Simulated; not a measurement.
# TlZn6: a trial structure relaxed

Aim: relax a trial structure of TlZn6 and see where it ends.

Computed with an electronic-structure code (DFT PBE, scalar-relativistic, plane waves, PAW, unless a step's input says otherwise).

2 further runs of the same task are left out: 1 that didn't finish, 1 set aside as unsound or not needed.

### Step 1. The system as given

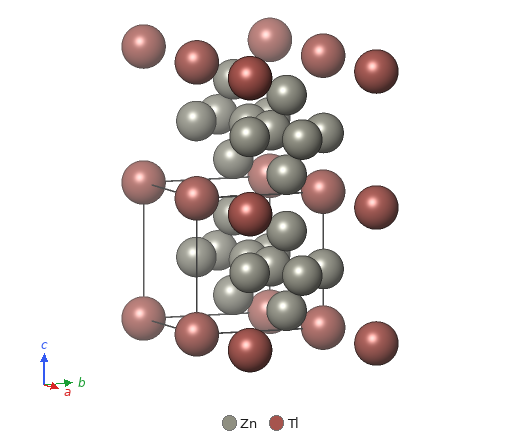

The starting structure, seen slightly off an axis (zinc grey, thallium brown). 2×1×2 cells are drawn. Atoms on the faces are drawn again on the opposite ones.

As a file:

```
CELL_PARAMETERS angstrom
4.83720 0.00000 0.00000
0.00000 4.83720 0.00000
0.00000 0.00000 4.83720
ATOMIC_POSITIONS crystal
Zn 0.20700 0.50000 0.50000
Zn 0.50000 0.20700 0.50000
Zn 0.79300 0.50000 0.50000
Zn 0.50000 0.79300 0.50000
Zn 0.50000 0.50000 0.20700
Zn 0.50000 0.50000 0.79300
Tl 0.00000 0.00000 0.00000
```

The cell is invented: species swapped into a database cell of NdB6 (Pm-3m, No. 221), with Tl on the Nd sites and Zn on the B sites. Lengths come from tabulated atomic sizes and are only a guess.

### Step 2. The guess as it stands, on a coarse mesh

File input.yaml:

```yaml
crystal:
  lattice:
    - [4.83719919, 0.0, 0.0]
    - [0.0, 4.83719919, 0.0]
    - [0.0, 0.0, 4.83719919]
  atoms:
    - { symbol: Zn, position: [0.207, 0.5, 0.5] }
    - { symbol: Zn, position: [0.5, 0.207, 0.5] }
    - { symbol: Zn, position: [0.793, 0.5, 0.5] }
    - { symbol: Zn, position: [0.5, 0.793, 0.5] }
    - { symbol: Zn, position: [0.5, 0.5, 0.207] }
    - { symbol: Zn, position: [0.5, 0.5, 0.793] }
    - { symbol: Tl, position: [0.0, 0.0, 0.0] }
basis:
  ecutwfc: 420
kpoints:
  mp_grid: { grid: [4, 4, 4] }
hamiltonian:
  xc: pbe
scf:
  occupations: { method: gaussian, width: 0.1 }
  lower_state_search: "off"
output:
  forces: true
  stress: true
  eigenvalues: true
```

The run is started by

```console
> dft run input.yaml --threads 1 --pin off --max-ram 2048MiB --backend cpu --events-out ev --progress --plain --runs-dir out
```

What it wrote, cut to the lines that bear on the results:

```text
[...]
SCF converged after 9 iterations
Free energy (F): -31339.342865 eV
[...]
E sigma→0 (E₀):  -31339.330603 eV
Entropy (-TS):   -0.024522 eV (-3.503 meV/atom)
Fermi energy:    11.459727 eV
[...]
--- Forces (eV/Å), atoms counted from 1 ---
  atom   1  Zn   -10.95180257    -0.00000000     0.00000000
  atom   2  Zn     0.00000000   -10.95180257     0.00000000
  atom   3  Zn    10.95180257     0.00000000     0.00000000
  atom   4  Zn    -0.00000000    10.95180257     0.00000000
  atom   5  Zn    -0.00000000    -0.00000000   -10.95180257
  atom   6  Zn    -0.00000000    -0.00000000    10.95180257
  atom   7  Tl    -0.00000000    -0.00000000     0.00000000
[...]
--- Stress (GPa, compression-positive) ---
       82.336854       0.000000       0.000000
        0.000000      82.336854       0.000000
        0.000000       0.000000      82.336854
  P = ⅓ Tr σ = 82.3369 GPa (823.369 kbar)
--- Band table (eV; the first three rows and the last of 10) ---
[...]
```

It took 2.6 s on 1 thread of Intel Xeon 6975P-C (Granite Rapids), shared host; peak memory 0.45 GiB.

From the probe: pressure 82.3 GPa, largest force 10.95 eV/Å, gap on this mesh none (metal). A guess like this is first relaxed loosely on the coarse mesh.

[end of part 1 of 3]
